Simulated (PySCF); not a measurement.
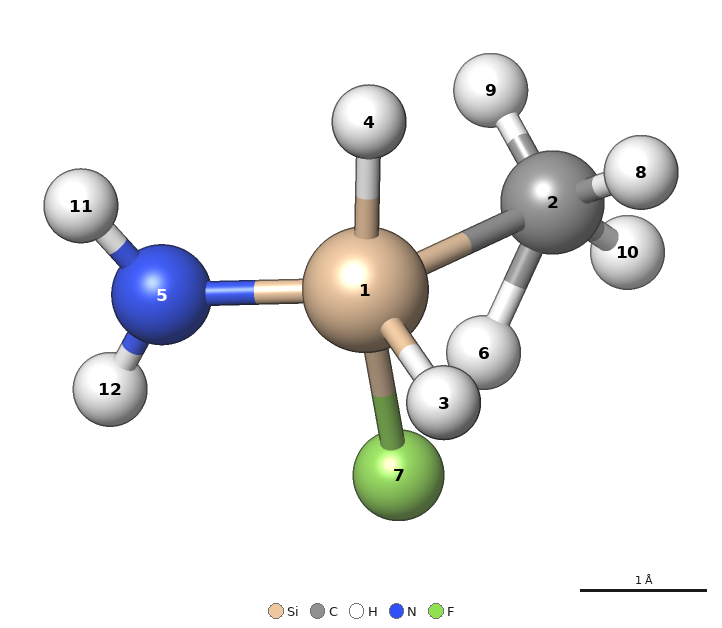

Orthographic view with a scale bar. The computed structure is the end point of a PBE0-D4/def2-TZVP saddle-point search.

Give an XYZ file in the frame of the picture: x to the right, y up, z towards the viewer, origin at the mean of the atomic positions.

```xyz
12
CH8FNSi
Si  -0.23  -0.15   0.69
C    1.27   0.55  -0.61
H    0.40  -1.06   1.68
H   -0.20   1.19   1.36
N   -1.86  -0.19   0.23
H    0.72  -0.65  -0.76
F    0.04  -1.64  -0.61
H    1.98   0.79   0.18
H    0.78   1.44  -0.98
H    1.87   0.15  -1.44
H   -2.50   0.52   0.52
H   -2.27  -0.95  -0.28
```

Timing: the calculation behind this (12 atoms in its input) took 2.3 min (wall time) on 4 threads of AMD EPYC 9R45. The host was shared with other jobs.
